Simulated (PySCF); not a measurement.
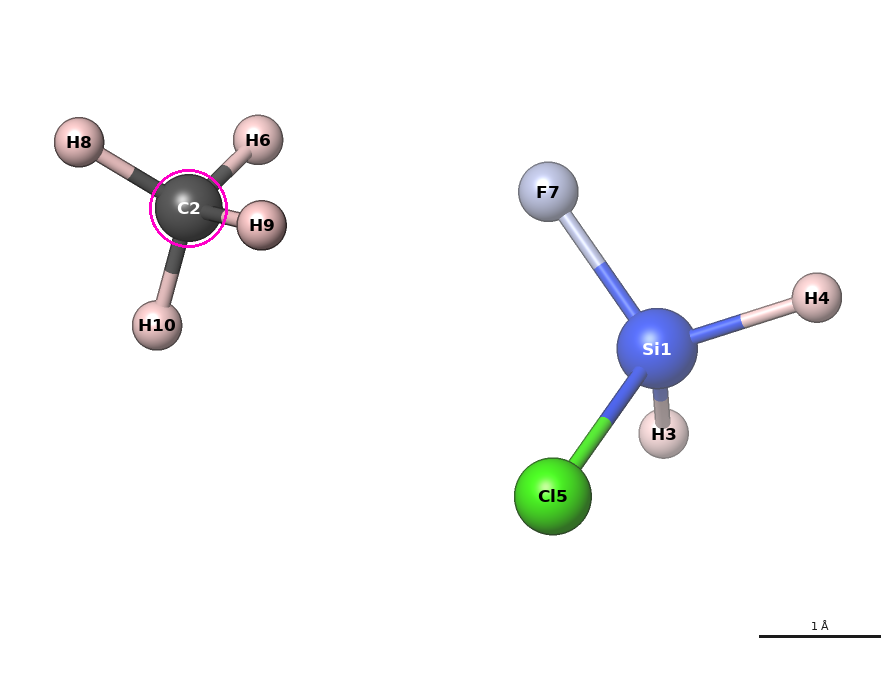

Orthographic view. Atoms fade into the background with distance from the viewer. Computed geometry: PBE0-D4/def2-TZVP optimisation. No frequency run is at hand to confirm it as a minimum.

> Name the neighbours of the circled atom.

The circled atom is C2; it is bonded to H6, H8, H9, H10.

> Which atom is farthest from the viewer?

H3, 2.3 Å behind the mean position.

> Which atom is nearest the viewer?

H9, 1.8 Å in front of the mean position.

> Of C2 and H6, which is nearer the viewer?

C2; the bond to H6 points away from the viewer, so it looks shorter than its 1.09 Å.

Run time: a run of the PBE0-D4/def2-TZVP calculation behind this (10 atoms in its input) took 3.8 min of wall time on 4 threads of Arm Neoverse V1. The host was shared with other jobs, which can slow a run.
